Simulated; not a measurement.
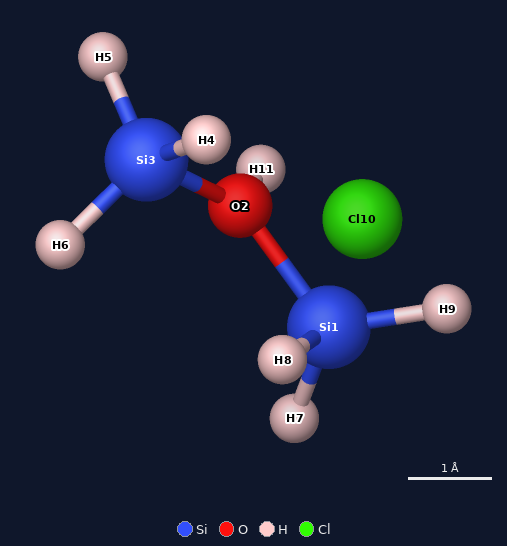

Fig. 1: The structure as given in the input (ball-and-stick view, seen at a tilt; atoms are numbered from 1 in the order of the input). Bond lengths as drawn: H–O 1.03 Å, H–Si 1.48 to 1.51 Å and O–Si 1.73 to 1.83 Å.

Run report: Si2H7ClO, molecular dynamics (part 1 of 5)

Si2H7ClO, computed with RKS PBE0/6-31G*.

It belongs to a series of runs on one base structure; here: dynamics from the highest image of the converged band. Figures and captions count atoms from 1; the log counts them from 0 in places.

**The input**
```yaml
crystal:
  periodic: [false, false, false]
  atoms:
    - { symbol: Si, position_ang: [0.014099, -0.244603, 0.031919] }
    - { symbol: O, position_ang: [-0.178151, -0.726007, 1.785106] }
    - { symbol: Si, position_ang: [-1.368872, -0.289466, 2.958847] }
    - { symbol: H, position_ang: [-2.687952, -0.740112, 2.465733] }
    - { symbol: H, position_ang: [-0.949158, -1.019714, 4.175406] }
    - { symbol: H, position_ang: [-1.31712, 1.176647, 3.143256] }
    - { symbol: H, position_ang: [1.069141, 0.74372, -0.267858] }
    - { symbol: H, position_ang: [-1.231707, 0.603085, 0.161264] }
    - { symbol: H, position_ang: [-0.36512, -1.256188, -0.974399] }
    - { symbol: Cl, position_ang: [1.921287, -1.8255, 0.634776] }
    - { symbol: H, position_ang: [0.634152, -1.351764, 1.90665] }
basis:
  gaussian: { orbitals: "6-31G*" }
hamiltonian:
  xc: pbe0
md:
  timestep: 0.5
  n_steps: 200
  ensemble: nve
  temperature: 300.0
  initial_velocities: maxwell_boltzmann
  seed: 5275
```

Machine: 2 threads of Intel Xeon (Granite Rapids), 32 GiB of memory available, shared host.

Launched with:
```bash
dft run input.yaml --threads 2 --pin off --max-ram 3072MiB --backend cpu --events-out ev --progress --plain --runs-dir out
```

**Log**
```
Engine: dft, x86_64-unknown-linux-gnu
Functional definition: PBE0
  parameter a = 0.25
  parameter kappa = 0.804
  parameter beta = 0.06672455060314922
  exchange = (1 - a)*pbe_x(kappa = kappa, mu = beta*pi^2/3) + a*exact_x
  correlation = pbe_c(beta = beta)
914 factors; integrals over basis functions are off by at most 6.9e-4 eV
mean field evaluation 1: about -30422.6178 eV, gradient 3.7e1 eV
mean field evaluation 2: about -30420.4939 eV, gradient 5.1e1 eV
mean field evaluation 4: about -30424.9985 eV, gradient 1.6e0 eV
mean field evaluation 8: about -30425.0311 eV, gradient 4.3e-2 eV
mean field -30425.03114416 eV, -1118.0992717210 hartree, gradient 1.1e-5 eV, S^2 0.000000; 0 other end points of the search recorded, 0 dependent functions left out
the calculation of the forces begins
reference -30425.03117499 eV, -1118.0992728540 hartree; 30, 30 occupied and 56, 56 virtual orbitals, 914 factors
md step     0: t =     0.00 fs  T =   300.0 K  F+E_penalty+E_count = -30425.03114416 eV  E_kin = 0.349002 eV  conserved = -30424.68214216 eV  (25 SCF iters)
these checks for a lower state are left out or cut short: starts, cluster_reference, orbital_swaps, neighbouring_geometries, increment
914 factors; integrals over basis functions are off by at most 6.9e-4 eV
mean field evaluation 16: about -30424.9993 eV, gradient 7.3e-1 eV
mean field -30425.02699769 eV, -1118.0991193411 hartree, gradient 8.6e-6 eV, S^2 0.000000; 0 other end points of the search recorded, 0 dependent functions left out
the calculation of the forces begins
reference -30425.02702851 eV, -1118.0991204738 hartree; 30, 30 occupied and 56, 56 virtual orbitals, 914 factors
md step     1: t =     0.50 fs  T =   296.5 K  F+E_penalty+E_count = -30425.02699769 eV  E_kin = 0.344898 eV  conserved = -30424.68210007 eV  (28 SCF iters)
[... from here on the SCF iterations and repeated set-up lines of each step are left out, up to the last step ...]
md step     2: t =     1.00 fs  T =   286.4 K  F+E_penalty+E_count = -30425.01514676 eV  E_kin = 0.333149 eV  conserved = -30424.68199824 eV  (28 SCF iters)
md step     3: t =     1.50 fs  T =   271.0 K  F+E_penalty+E_count = -30424.99715993 eV  E_kin = 0.315305 eV  conserved = -30424.68185510 eV  (28 SCF iters)
md step     4: t =     2.00 fs  T =   252.3 K  F+E_penalty+E_count = -30424.97525954 eV  E_kin = 0.293562 eV  conserved = -30424.68169718 eV  (28 SCF iters)
md step     5: t =     2.50 fs  T =   232.4 K  F+E_penalty+E_count = -30424.95190746 eV  E_kin = 0.270354 eV  conserved = -30424.68155354 eV  (23 SCF iters)
md step     6: t =     3.00 fs  T =   213.1 K  F+E_penalty+E_count = -30424.92935242 eV  E_kin = 0.247903 eV  conserved = -30424.68144894 eV  (23 SCF iters)
md step     7: t =     3.50 fs  T =   195.9 K  F+E_penalty+E_count = -30424.90924382 eV  E_kin = 0.227846 eV  conserved = -30424.68139792 eV  (23 SCF iters)
md step     8: t =     4.00 fs  T =   181.4 K  F+E_penalty+E_count = -30424.89240090 eV  E_kin = 0.210999 eV  conserved = -30424.68140208 eV  (23 SCF iters)
md step     9: t =     4.50 fs  T =   169.6 K  F+E_penalty+E_count = -30424.87878156 eV  E_kin = 0.197331 eV  conserved = -30424.68145081 eV  (23 SCF iters)
md step    10: t =     5.00 fs  T =   160.0 K  F+E_penalty+E_count = -30424.86764042 eV  E_kin = 0.186115 eV  conserved = -30424.68152518 eV  (23 SCF iters)
md step    11: t =     5.50 fs  T =   151.5 K  F+E_penalty+E_count = -30424.85781727 eV  E_kin = 0.176214 eV  conserved = -30424.68160315 eV  (23 SCF iters)
md step    12: t =     6.00 fs  T =   143.0 K  F+E_penalty+E_count = -30424.84807488 eV  E_kin = 0.166409 eV  conserved = -30424.68166625 eV  (23 SCF iters)
md step    13: t =     6.50 fs  T =   133.8 K  F+E_penalty+E_count = -30424.83740155 eV  E_kin = 0.155701 eV  conserved = -30424.68170046 eV  (22 SCF iters)
md step    14: t =     7.00 fs  T =   123.4 K  F+E_penalty+E_count = -30424.82523228 eV  E_kin = 0.143533 eV  conserved = -30424.68169920 eV  (22 SCF iters)
md step    15: t =     7.50 fs  T =   111.7 K  F+E_penalty+E_count = -30424.81155983 eV  E_kin = 0.129897 eV  conserved = -30424.68166247 eV  (22 SCF iters)
md step    16: t =     8.00 fs  T =    99.2 K  F+E_penalty+E_count = -30424.79694111 eV  E_kin = 0.115346 eV  conserved = -30424.68159561 eV  (22 SCF iters)
md step    17: t =     8.50 fs  T =    86.7 K  F+E_penalty+E_count = -30424.78241586 eV  E_kin = 0.100908 eV  conserved = -30424.68150820 eV  (23 SCF iters)
md step    18: t =     9.00 fs  T =    75.6 K  F+E_penalty+E_count = -30424.76935713 eV  E_kin = 0.087945 eV  conserved = -30424.68141252 eV  (23 SCF iters)
md step    19: t =     9.50 fs  T =    67.0 K  F+E_penalty+E_count = -30424.75927442 eV  E_kin = 0.077952 eV  conserved = -30424.68132246 eV  (23 SCF iters)
md step    20: t =    10.00 fs  T =    62.2 K  F+E_penalty+E_count = -30424.75358912 eV  E_kin = 0.072337 eV  conserved = -30424.68125254 eV  (26 SCF iters)
md step    21: t =    10.50 fs  T =    62.1 K  F+E_penalty+E_count = -30424.75340569 eV  E_kin = 0.072190 eV  conserved = -30424.68121528 eV  (23 SCF iters)
md step    22: t =    11.00 fs  T =    67.1 K  F+E_penalty+E_count = -30424.75931205 eV  E_kin = 0.078093 eV  conserved = -30424.68121948 eV  (23 SCF iters)
md step    23: t =    11.50 fs  T =    77.3 K  F+E_penalty+E_count = -30424.77124331 eV  E_kin = 0.089976 eV  conserved = -30424.68126778 eV  (23 SCF iters)
md step    24: t =    12.00 fs  T =    92.1 K  F+E_penalty+E_count = -30424.78844215 eV  E_kin = 0.107087 eV  conserved = -30424.68135530 eV  (22 SCF iters)
md step    25: t =    12.50 fs  T =   110.1 K  F+E_penalty+E_count = -30424.80953567 eV  E_kin = 0.128065 eV  conserved = -30424.68147031 eV  (23 SCF iters)
md step    26: t =    13.00 fs  T =   129.9 K  F+E_penalty+E_count = -30424.83272328 eV  E_kin = 0.151128 eV  conserved = -30424.68159519 eV  (23 SCF iters)
md step    27: t =    13.50 fs  T =   149.9 K  F+E_penalty+E_count = -30424.85605133 eV  E_kin = 0.174340 eV  conserved = -30424.68171110 eV  (23 SCF iters)
md step    28: t =    14.00 fs  T =   168.4 K  F+E_penalty+E_count = -30424.87771675 eV  E_kin = 0.195917 eV  conserved = -30424.68179935 eV  (23 SCF iters)
md step    29: t =    14.50 fs  T =   184.4 K  F+E_penalty+E_count = -30424.89634529 eV  E_kin = 0.214497 eV  conserved = -30424.68184871 eV  (23 SCF iters)
md step    30: t =    15.00 fs  T =   197.1 K  F+E_penalty+E_count = -30424.91116755 eV  E_kin = 0.229311 eV  conserved = -30424.68185685 eV  (23 SCF iters)
md step    31: t =    15.50 fs  T =   206.5 K  F+E_penalty+E_count = -30424.92205387 eV  E_kin = 0.240223 eV  conserved = -30424.68183135 eV  (23 SCF iters)
md step    32: t =    16.00 fs  T =   212.8 K  F+E_penalty+E_count = -30424.92940014 eV  E_kin = 0.247614 eV  conserved = -30424.68178630 eV  (23 SCF iters)
md step    33: t =    16.50 fs  T =   216.8 K  F+E_penalty+E_count = -30424.93391294 eV  E_kin = 0.252176 eV  conserved = -30424.68173705 eV  (23 SCF iters)
md step    34: t =    17.00 fs  T =   218.9 K  F+E_penalty+E_count = -30424.93637580 eV  E_kin = 0.254681 eV  conserved = -30424.68169500 eV  (23 SCF iters)
md step    35: t =    17.50 fs  T =   219.9 K  F+E_penalty+E_count = -30424.93747276 eV  E_kin = 0.255807 eV  conserved = -30424.68166553 eV  (23 SCF iters)
md step    36: t =    18.00 fs  T =   220.1 K  F+E_penalty+E_count = -30424.93770076 eV  E_kin = 0.256051 eV  conserved = -30424.68164968 eV  (23 SCF iters)
md step    37: t =    18.50 fs  T =   219.8 K  F+E_penalty+E_count = -30424.93734908 eV  E_kin = 0.255702 eV  conserved = -30424.68164689 eV  (23 SCF iters)
md step    38: t =    19.00 fs  T =   219.1 K  F+E_penalty+E_count = -30424.93650587 eV  E_kin = 0.254849 eV  conserved = -30424.68165643 eV  (23 SCF iters)
md step    39: t =    19.50 fs  T =   217.8 K  F+E_penalty+E_count = -30424.93506988 eV  E_kin = 0.253393 eV  conserved = -30424.68167691 eV  (23 SCF iters)
md step    40: t =    20.00 fs  T =   215.8 K  F+E_penalty+E_count = -30424.93277441 eV  E_kin = 0.251070 eV  conserved = -30424.68170445 eV  (23 SCF iters)
md step    41: t =    20.50 fs  T =   212.8 K  F+E_penalty+E_count = -30424.92924487 eV  E_kin = 0.247512 eV  conserved = -30424.68173253 eV  (23 SCF iters)
md step    42: t =    21.00 fs  T =   208.3 K  F+E_penalty+E_count = -30424.92409376 eV  E_kin = 0.242340 eV  conserved = -30424.68175349 eV  (23 SCF iters)
md step    43: t =    21.50 fs  T =   202.2 K  F+E_penalty+E_count = -30424.91703324 eV  E_kin = 0.235272 eV  conserved = -30424.68176104 eV  (26 SCF iters)
md step    44: t =    22.00 fs  T =   194.5 K  F+E_penalty+E_count = -30424.90796877 eV  E_kin = 0.226217 eV  conserved = -30424.68175208 eV  (23 SCF iters)
md step    45: t =    22.50 fs  T =   185.1 K  F+E_penalty+E_count = -30424.89704420 eV  E_kin = 0.215316 eV  conserved = -30424.68172787 eV  (23 SCF iters)
md step    46: t =    23.00 fs  T =   174.4 K  F+E_penalty+E_count = -30424.88462564 eV  E_kin = 0.202933 eV  conserved = -30424.68169280 eV  (22 SCF iters)
md step    47: t =    23.50 fs  T =   163.0 K  F+E_penalty+E_count = -30424.87123988 eV  E_kin = 0.189587 eV  conserved = -30424.68165245 eV  (28 SCF iters)
md step    48: t =    24.00 fs  T =   151.2 K  F+E_penalty+E_count = -30424.85749988 eV  E_kin = 0.175890 eV  conserved = -30424.68160969 eV  (28 SCF iters)
md step    49: t =    24.50 fs  T =   139.7 K  F+E_penalty+E_count = -30424.84406177 eV  E_kin = 0.162498 eV  conserved = -30424.68156383 eV  (28 SCF iters)
md step    50: t =    25.00 fs  T =   129.0 K  F+E_penalty+E_count = -30424.83163637 eV  E_kin = 0.150124 eV  conserved = -30424.68151214 eV  (28 SCF iters)
md step    51: t =    25.50 fs  T =   120.0 K  F+E_penalty+E_count = -30424.82103725 eV  E_kin = 0.139585 eV  conserved = -30424.68145209 eV  (29 SCF iters)
md step    52: t =    26.00 fs  T =   113.3 K  F+E_penalty+E_count = -30424.81320445 eV  E_kin = 0.131815 eV  conserved = -30424.68138951 eV  (23 SCF iters)
md step    53: t =    26.50 fs  T =   109.8 K  F+E_penalty+E_count = -30424.80910280 eV  E_kin = 0.127761 eV  conserved = -30424.68134166 eV  (23 SCF iters)
md step    54: t =    27.00 fs  T =   110.1 K  F+E_penalty+E_count = -30424.80945011 eV  E_kin = 0.128117 eV  conserved = -30424.68133295 eV  (23 SCF iters)
md step    55: t =    27.50 fs  T =   114.3 K  F+E_penalty+E_count = -30424.81435074 eV  E_kin = 0.132970 eV  conserved = -30424.68138075 eV  (23 SCF iters)
md step    56: t =    28.00 fs  T =   121.7 K  F+E_penalty+E_count = -30424.82303951 eV  E_kin = 0.141557 eV  conserved = -30424.68148224 eV  (23 SCF iters)
md step    57: t =    28.50 fs  T =   130.9 K  F+E_penalty+E_count = -30424.83393618 eV  E_kin = 0.152326 eV  conserved = -30424.68161052 eV  (22 SCF iters)
md step    58: t =    29.00 fs  T =   140.4 K  F+E_penalty+E_count = -30424.84505190 eV  E_kin = 0.163324 eV  conserved = -30424.68172757 eV  (22 SCF iters)
md step    59: t =    29.50 fs  T =   148.5 K  F+E_penalty+E_count = -30424.85456831 eV  E_kin = 0.172766 eV  conserved = -30424.68180221 eV  (23 SCF iters)
md step    60: t =    30.00 fs  T =   154.3 K  F+E_penalty+E_count = -30424.86132187 eV  E_kin = 0.179501 eV  conserved = -30424.68182098 eV  (23 SCF iters)
md step    61: t =    30.50 fs  T =   157.5 K  F+E_penalty+E_count = -30424.86501463 eV  E_kin = 0.183224 eV  conserved = -30424.68179046 eV  (23 SCF iters)
md step    62: t =    31.00 fs  T =   158.5 K  F+E_penalty+E_count = -30424.86612958 eV  E_kin = 0.184401 eV  conserved = -30424.68172867 eV  (23 SCF iters)
md step    63: t =    31.50 fs  T =   158.2 K  F+E_penalty+E_count = -30424.86565912 eV  E_kin = 0.184003 eV  conserved = -30424.68165584 eV  (23 SCF iters)
md step    64: t =    32.00 fs  T =   157.5 K  F+E_penalty+E_count = -30424.86478013 eV  E_kin = 0.183190 eV  conserved = -30424.68158989 eV  (23 SCF iters)
md step    65: t =    32.50 fs  T =   157.3 K  F+E_penalty+E_count = -30424.86456499 eV  E_kin = 0.183021 eV  conserved = -30424.68154359 eV  (25 SCF iters)
md step    66: t =    33.00 fs  T =   158.4 K  F+E_penalty+E_count = -30424.86576998 eV  E_kin = 0.184245 eV  conserved = -30424.68152485 eV  (23 SCF iters)
md step    67: t =    33.50 fs  T =   160.9 K  F+E_penalty+E_count = -30424.86870265 eV  E_kin = 0.187165 eV  conserved = -30424.68153777 eV  (23 SCF iters)
md step    68: t =    34.00 fs  T =   164.7 K  F+E_penalty+E_count = -30424.87316111 eV  E_kin = 0.191580 eV  conserved = -30424.68158091 eV  (22 SCF iters)
md step    69: t =    34.50 fs  T =   169.2 K  F+E_penalty+E_count = -30424.87845666 eV  E_kin = 0.196809 eV  conserved = -30424.68164765 eV  (22 SCF iters)
md step    70: t =    35.00 fs  T =   173.5 K  F+E_penalty+E_count = -30424.88353316 eV  E_kin = 0.201809 eV  conserved = -30424.68172391 eV  (23 SCF iters)
md step    71: t =    35.50 fs  T =   176.6 K  F+E_penalty+E_count = -30424.88719852 eV  E_kin = 0.205409 eV  conserved = -30424.68178945 eV  (22 SCF iters)
md step    72: t =    36.00 fs  T =   177.6 K  F+E_penalty+E_count = -30424.88844198 eV  E_kin = 0.206619 eV  conserved = -30424.68182347 eV  (23 SCF iters)
md step    73: t =    36.50 fs  T =   176.2 K  F+E_penalty+E_count = -30424.88675159 eV  E_kin = 0.204939 eV  conserved = -30424.68181278 eV  (23 SCF iters)
md step    74: t =    37.00 fs  T =   172.4 K  F+E_penalty+E_count = -30424.88230478 eV  E_kin = 0.200545 eV  conserved = -30424.68175994 eV  (23 SCF iters)
md step    75: t =    37.50 fs  T =   167.0 K  F+E_penalty+E_count = -30424.87591836 eV  E_kin = 0.194234 eV  conserved = -30424.68168463 eV  (22 SCF iters)
md step    76: t =    38.00 fs  T =   160.9 K  F+E_penalty+E_count = -30424.86874353 eV  E_kin = 0.187128 eV  conserved = -30424.68161516 eV  (22 SCF iters)
md step    77: t =    38.50 fs  T =   154.9 K  F+E_penalty+E_count = -30424.86183403 eV  E_kin = 0.180259 eV  conserved = -30424.68157460 eV  (22 SCF iters)
md step    78: t =    39.00 fs  T =   149.8 K  F+E_penalty+E_count = -30424.85579901 eV  E_kin = 0.174229 eV  conserved = -30424.68156952 eV  (22 SCF iters)
md step    79: t =    39.50 fs  T =   145.4 K  F+E_penalty+E_count = -30424.85070570 eV  E_kin = 0.169117 eV  conserved = -30424.68158849 eV  (22 SCF iters)
md step    80: t =    40.00 fs  T =   141.5 K  F+E_penalty+E_count = -30424.84624511 eV  E_kin = 0.164632 eV  conserved = -30424.68161262 eV  (22 SCF iters)
md step    81: t =    40.50 fs  T =   137.9 K  F+E_penalty+E_count = -30424.84202248 eV  E_kin = 0.160397 eV  conserved = -30424.68162560 eV  (22 SCF iters)
md step    82: t =    41.00 fs  T =   134.3 K  F+E_penalty+E_count = -30424.83781096 eV  E_kin = 0.156190 eV  conserved = -30424.68162058 eV  (22 SCF iters)
md step    83: t =    41.50 fs  T =   130.7 K  F+E_penalty+E_count = -30424.83367078 eV  E_kin = 0.152072 eV  conserved = -30424.68159903 eV  (22 SCF iters)
md step    84: t =    42.00 fs  T =   127.5 K  F+E_penalty+E_count = -30424.82993616 eV  E_kin = 0.148369 eV  conserved = -30424.68156675 eV  (24 SCF iters)
md step    85: t =    42.50 fs  T =   125.1 K  F+E_penalty+E_count = -30424.82712251 eV  E_kin = 0.145591 eV  conserved = -30424.68153144 eV  (24 SCF iters)
md step    86: t =    43.00 fs  T =   124.0 K  F+E_penalty+E_count = -30424.82580250 eV  E_kin = 0.144302 eV  conserved = -30424.68150025 eV  (23 SCF iters)
md step    87: t =    43.50 fs  T =   124.6 K  F+E_penalty+E_count = -30424.82648160 eV  E_kin = 0.145002 eV  conserved = -30424.68148007 eV  (23 SCF iters)
md step    88: t =    44.00 fs  T =   127.2 K  F+E_penalty+E_count = -30424.82948012 eV  E_kin = 0.148002 eV  conserved = -30424.68147829 eV  (26 SCF iters)
md step    89: t =    44.50 fs  T =   131.8 K  F+E_penalty+E_count = -30424.83482365 eV  E_kin = 0.153324 eV  conserved = -30424.68149992 eV  (23 SCF iters)
md step    90: t =    45.00 fs  T =   138.1 K  F+E_penalty+E_count = -30424.84216371 eV  E_kin = 0.160617 eV  conserved = -30424.68154686 eV  (23 SCF iters)
md step    91: t =    45.50 fs  T =   145.4 K  F+E_penalty+E_count = -30424.85075391 eV  E_kin = 0.169138 eV  conserved = -30424.68161545 eV  (23 SCF iters)
md step    92: t =    46.00 fs  T =   152.9 K  F+E_penalty+E_count = -30424.85951916 eV  E_kin = 0.177825 eV  conserved = -30424.68169403 eV  (23 SCF iters)
md step    93: t =    46.50 fs  T =   159.4 K  F+E_penalty+E_count = -30424.86724506 eV  E_kin = 0.185481 eV  conserved = -30424.68176365 eV  (23 SCF iters)
md step    94: t =    47.00 fs  T =   164.2 K  F+E_penalty+E_count = -30424.87287553 eV  E_kin = 0.191073 eV  conserved = -30424.68180227 eV  (28 SCF iters)
md step    95: t =    47.50 fs  T =   166.8 K  F+E_penalty+E_count = -30424.87584984 eV  E_kin = 0.194057 eV  conserved = -30424.68179301 eV  (28 SCF iters)
md step    96: t =    48.00 fs  T =   167.3 K  F+E_penalty+E_count = -30424.87634964 eV  E_kin = 0.194615 eV  conserved = -30424.68173433 eV  (23 SCF iters)
md step    97: t =    48.50 fs  T =   166.5 K  F+E_penalty+E_count = -30424.87530781 eV  E_kin = 0.193662 eV  conserved = -30424.68164562 eV  (24 SCF iters)
md step    98: t =    49.00 fs  T =   165.5 K  F+E_penalty+E_count = -30424.87410221 eV  E_kin = 0.192540 eV  conserved = -30424.68156257 eV  (24 SCF iters)
md step    99: t =    49.50 fs  T =   165.5 K  F+E_penalty+E_count = -30424.87401361 eV  E_kin = 0.192493 eV  conserved = -30424.68152078 eV  (23 SCF iters)
md step   100: t =    50.00 fs  T =   166.9 K  F+E_penalty+E_count = -30424.87568917 eV  E_kin = 0.194152 eV  conserved = -30424.68153752 eV  (23 SCF iters)
md step   101: t =    50.50 fs  T =   169.6 K  F+E_penalty+E_count = -30424.87888385 eV  E_kin = 0.197281 eV  conserved = -30424.68160321 eV  (23 SCF iters)
md step   102: t =    51.00 fs  T =   172.7 K  F+E_penalty+E_count = -30424.88260628 eV  E_kin = 0.200919 eV  conserved = -30424.68168770 eV  (23 SCF iters)
md step   103: t =    51.50 fs  T =   175.2 K  F+E_penalty+E_count = -30424.88557206 eV  E_kin = 0.203815 eV  conserved = -30424.68175682 eV  (23 SCF iters)
md step   104: t =    52.00 fs  T =   176.2 K  F+E_penalty+E_count = -30424.88672335 eV  E_kin = 0.204936 eV  conserved = -30424.68178748 eV  (23 SCF iters)
md step   105: t =    52.50 fs  T =   175.2 K  F+E_penalty+E_count = -30424.88559006 eV  E_kin = 0.203818 eV  conserved = -30424.68177248 eV  (23 SCF iters)
md step   106: t =    53.00 fs  T =   172.5 K  F+E_penalty+E_count = -30424.88239623 eV  E_kin = 0.200675 eV  conserved = -30424.68172170 eV  (22 SCF iters)
md step   107: t =    53.50 fs  T =   168.7 K  F+E_penalty+E_count = -30424.87791986 eV  E_kin = 0.196266 eV  conserved = -30424.68165346 eV  (23 SCF iters)
md step   108: t =    54.00 fs  T =   164.7 K  F+E_penalty+E_count = -30424.87320351 eV  E_kin = 0.191614 eV  conserved = -30424.68158962 eV  (23 SCF iters)
md step   109: t =    54.50 fs  T =   161.3 K  F+E_penalty+E_count = -30424.86921330 eV  E_kin = 0.187664 eV  conserved = -30424.68154935 eV  (23 SCF iters)
md step   110: t =    55.00 fs  T =   159.0 K  F+E_penalty+E_count = -30424.86654224 eV  E_kin = 0.184998 eV  conserved = -30424.68154442 eV  (23 SCF iters)
md step   111: t =    55.50 fs  T =   157.9 K  F+E_penalty+E_count = -30424.86523066 eV  E_kin = 0.183654 eV  conserved = -30424.68157639 eV  (26 SCF iters)
```

Time and hardware: the PBE0/6-31G* dynamics run behind this (11 atoms in its input) took 5.3 min (wall time) on 2 threads of Intel Xeon 6975P-C (Granite Rapids). The machine was shared with other jobs. The program was a development build.
